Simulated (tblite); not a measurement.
**GFN1-xTB run of GaNH3OF (SMILES [NH2][Ga]([OH])[F])**

What is the energy difference between two shapes of GaNH3OF at GFN1-xTB? Input form: a Python script.

The calculation is run with tblite 0.8.0.

28 further runs of the same task are left out: 28 set aside as unsound or not needed.

## 1. The structure to begin with

GaNH3OF: 7 atoms, total charge 0, spin state singlet. SMILES: `[NH2][Ga]([OH])[F]`. The shape was relaxed beforehand at GFN1-xTB. This is one conformer, not always the lowest.

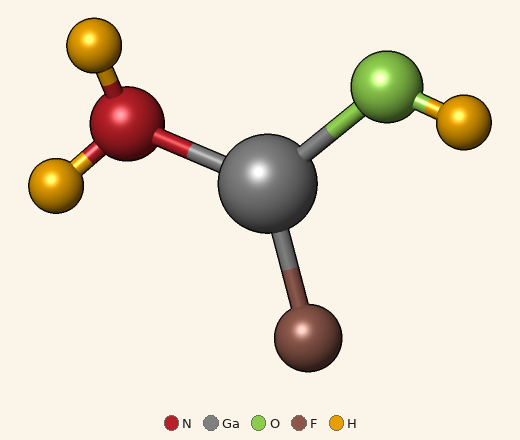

The structure, seen from a chosen angle (nitrogen red, gallium grey, oxygen green, fluorine brown, hydrogen amber).

## 2. Vibrational wavenumbers at GFN1-xTB

Input file start.xyz:

```xyz
7

N     -0.839220     1.153798    -0.388099
Ga     0.039010    -0.409184    -0.027339
O      1.691603    -0.470071     0.569694
F     -0.557624    -1.903378    -0.627850
H     -1.845849     1.059637    -0.443317
H     -0.641012     1.877445     0.292839
H      2.153082    -1.308248     0.624072
```

Input file calc.py:

```python
import json
import numpy as np
from tblite.interface import Calculator
from tblite.interface import symbols_to_numbers
from ase.data import atomic_masses

symbols = list(map(str, np.loadtxt("start.xyz", skiprows=2, usecols=0, dtype=str, ndmin=1)))
numbers = np.array(symbols_to_numbers(symbols))
positions = np.loadtxt("start.xyz", skiprows=2, usecols=(1, 2, 3), ndmin=2) / 0.5291772

calc = Calculator("GFN1-xTB", numbers, positions, charge=0, uhf=0)
calc.set("verbosity", 0)
calc.set("accuracy", 0.01)
sp = calc.singlepoint()
h = 0.005  # bohr
n = positions.size
H, D = np.zeros((n, n)), np.zeros((n, 3))
for a in range(n):
    g, d = [], []
    for sign in (1, -1):
        x = positions.ravel().copy()
        x[a] += sign * h
        calc.update(x.reshape(-1, 3))
        y = calc.singlepoint()
        g.append(y.get('gradient').ravel())
        d.append(y.get('dipole'))
    H[a], D[a] = (g[0] - g[1]) / (2 * h), (d[0] - d[1]) / (2 * h)
mass = np.repeat(atomic_masses[numbers], 3)
H = (H + H.T) / 2 / np.sqrt(np.outer(mass, mass))
# project out translations and rotations
com = positions - atomic_masses[numbers] @ positions / atomic_masses[numbers].sum()
T = [np.tile(v, len(numbers)) for v in np.eye(3)] + [np.cross(com, v).ravel() for v in np.eye(3)]
U, sv, _ = np.linalg.svd((np.array(T) * np.sqrt(mass)).T)
Q = U[:, (sv > 1e-3 * sv.max()).sum():]
w, V = np.linalg.eigh(Q.T @ H @ Q)
freq = np.sign(w) * np.sqrt(np.abs(w)) * 5140.487
inten = (((Q @ V).T / np.sqrt(mass)) @ D) ** 2
inten = inten.sum(axis=1) * 974.88
print(f"E = {sp.get('energy'):.8f} Eh, max gradient {np.abs(sp.get('gradient')).max():.2e} Eh/bohr")
print("mode   frequency/cm^-1   IR/(km/mol)")
for i, (v, s) in enumerate(zip(freq, inten), 1):
    print(f"{i:4d} {v:14.2f} {s:14.3f}")
zpe = freq[freq > 0].sum() / 2 / 219474.63
print(f"imaginary modes: {(freq < -10).sum()}, zero-point energy {zpe:.6f} Eh = {zpe * 627.5095:.4f} kcal/mol")
out = {k: np.asarray(sp.get(k)).tolist() for k in ("energy", "gradient", "charges", "dipole", "orbital-energies", "orbital-occupations")}
out.update(symbols=symbols, positions=(positions * 0.529177210903).tolist(), frequencies=freq.tolist(), intensities=inten.tolist(), zpe=zpe)
json.dump(out, open("results.json", "w"))
```

On the command line:

```sh
$ python calc.py
```

What it wrote:

```text
E = -16.05520904 Eh, max gradient 1.73e-05 Eh/bohr
mode   frequency/cm^-1   IR/(km/mol)
   1         126.74          7.905
   2         130.76         31.696
   3         156.60         44.914
   4         214.32         80.200
   5         330.40        283.889
   6         502.84         65.156
   7         542.16         87.813
   8         581.79        335.789
   9         600.53        152.619
  10         641.63        186.811
  11         740.35        114.891
  12        1493.10         61.232
  13        3399.45          2.971
  14        3463.22          3.881
  15        3693.82         54.513
imaginary modes: 0, zero-point energy 0.037858 Eh = 23.7562 kcal/mol
```

Run time: 0.73 s. Hardware: 1 thread of Intel Xeon at 2.50GHz (Skylake/Cascade Lake), shared host.

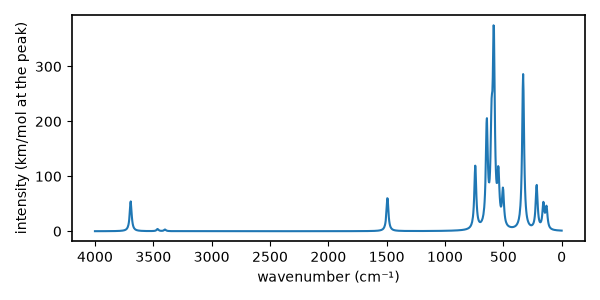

Harmonic infrared spectrum, unscaled, lines broadened by 10 cm⁻¹.

## 3. The distorted shape: energy and gradient at GFN1-xTB

Input file molecule.xyz:

```xyz
7

N     -1.133447     1.622776    -0.462103
Ga     0.088290    -0.390130    -0.089880
O      1.675530    -0.467200     0.604310
F     -0.564390    -1.928440    -0.626470
H     -2.141577     1.503596    -0.498823
H     -0.902617     2.362806     0.192677
H      2.132330    -1.309770     0.622580
```

Input file xtb_job.py:

```python
import json
import numpy as np
from tblite.interface import Calculator
from tblite.interface import symbols_to_numbers

symbols = list(map(str, np.loadtxt("molecule.xyz", skiprows=2, usecols=0, dtype=str, ndmin=1)))
numbers = np.array(symbols_to_numbers(symbols))
positions = np.loadtxt("molecule.xyz", skiprows=2, usecols=(1, 2, 3), ndmin=2) / 0.52917721

tb = Calculator("GFN1-xTB", numbers, positions, charge=0, uhf=0)
tb.set("accuracy", 0.1)
tb.add("spin-polarization", 1.0)
res = tb.singlepoint()

print(f"Total energy: {res.get('energy'):.8f} Eh")
eps = np.atleast_2d(res.get("orbital-energies")) * 27.211386
occ = np.atleast_2d(res.get("orbital-occupations"))
filled = occ.sum(axis=0) if eps.shape[0] == 1 else occ[0]
homo = np.nonzero(filled > 0.5)[0].max()
print(f"HOMO {eps[0, homo]:.4f} eV")
if homo + 1 < eps.shape[1]:
    print(f"LUMO {eps[0, homo + 1]:.4f} eV, gap {eps[0, homo + 1] - eps[0, homo]:.4f} eV")
mu = res.get("dipole") * 2.541746
print(f"|mu|: {np.linalg.norm(mu):.4f} D, components " + " ".join(f"{c:.4f}" for c in mu))
q = res.get("charges")
g = res.get("gradient")
print("atom     charge      dE/dx        dE/dy        dE/dz   (Eh/bohr)")
for i, s in enumerate(symbols):
    print(f"{s:<2}{i + 1:<3} {q[i]:9.4f} {g[i, 0]:12.7f} {g[i, 1]:12.7f} {g[i, 2]:12.7f}")
print(f"gradient norm {np.linalg.norm(g):.6f} Eh/bohr")
out = {k: np.asarray(res.get(k)).tolist() for k in ("energy", "gradient", "charges", "dipole", "orbital-energies", "orbital-occupations")}
out.update(symbols=symbols, positions=(positions * 0.529177210903).tolist())
json.dump(out, open("results.json", "w"))
```

On the command line:

```sh
$ python xtb_job.py
```

What it wrote:

```text
------------------------------------------------------------
  cycle        total energy    energy error   density error
------------------------------------------------------------
      1     -15.56578622082  -1.5632551E+01   5.2811169E-01
      2     -15.95591917569  -3.9013295E-01   1.5567404E-01
      3     -15.95827744040  -2.3582647E-03   1.7098463E-01
      4     -16.00825871561  -4.9981275E-02   4.5325086E-02
      5     -16.00809803482   1.6068080E-04   1.2514314E-02
      6     -16.00828720070  -1.8916588E-04   9.1045193E-03
      7     -16.00863400804  -3.4680735E-04   2.0915571E-03
      8     -16.00865117972  -1.7171673E-05   6.2362718E-04
      9     -16.00865279198  -1.6122662E-06   2.7774483E-04
     10     -16.00865313603  -3.4404553E-07   5.2727857E-05
     11     -16.00865314628  -1.0253000E-08   1.9587355E-05
     12     -16.00865314790  -1.6202719E-09   1.9863418E-06
------------------------------------------------------------

 total:                                   0.014 sec
Total energy: -16.00865315 Eh
HOMO -10.9164 eV
LUMO -8.4298 eV, gap 2.4866 eV
|mu|: 1.7241 D, components 0.0106 0.0238 1.7239
atom     charge      dE/dx        dE/dy        dE/dz   (Eh/bohr)
N 1     -0.5166   -0.0280646    0.0370030    0.0046506
Ga2      0.6566    0.0440851   -0.0401469    0.0094676
O 3     -0.5656   -0.0085249   -0.0005000   -0.0025786
F 4     -0.3386   -0.0042359   -0.0081477   -0.0021429
H 5      0.2009   -0.0036905    0.0043770   -0.0055201
H 6      0.2014    0.0003856    0.0065895   -0.0040997
H 7      0.3618    0.0000451    0.0008251    0.0002232
gradient norm 0.078206 Eh/bohr
```

Wall time 0.35 s (1 thread of Intel Xeon at 2.50GHz (Skylake/Cascade Lake), shared host).

## 4. Results

Level: GFN1-xTB.

| quantity | value |
| --- | --- |
| first shape: total energy | -16.05521 Eh |
| first shape: dipole moment | 2.54 D |
| first shape: HOMO energy | -11.46 eV |
| first shape: LUMO energy | -6.19 eV |
| first shape: HOMO–LUMO gap | 5.27 eV |
| first shape: largest force on an atom | 0.001 eV/Å |
| first shape: lowest harmonic wavenumber | 127 cm⁻¹ |
| first shape: highest harmonic wavenumber | 3694 cm⁻¹ |
| first shape: zero-point energy | 99.4 kJ/mol |
| distorted shape: total energy | -16.00865 Eh |
| distorted shape: dipole moment | 1.72 D |
| distorted shape: HOMO energy | -10.92 eV |
| distorted shape: LUMO energy | -8.43 eV |
| distorted shape: HOMO–LUMO gap | 2.49 eV |
| distorted shape: largest force on an atom | 3.105 eV/Å |
| energy change with the atoms displaced | 1.267 eV |

With the atoms displaced the energy rises by 1.27 eV (29 kcal/mol). All 15 modes (first shape) are real, so the shape is a minimum at this level. Mulliken charges (first shape) run from -0.59 on O3 to +0.67 on Ga2. Mulliken charges (distorted shape) run from -0.57 on O3 to +0.66 on Ga2.
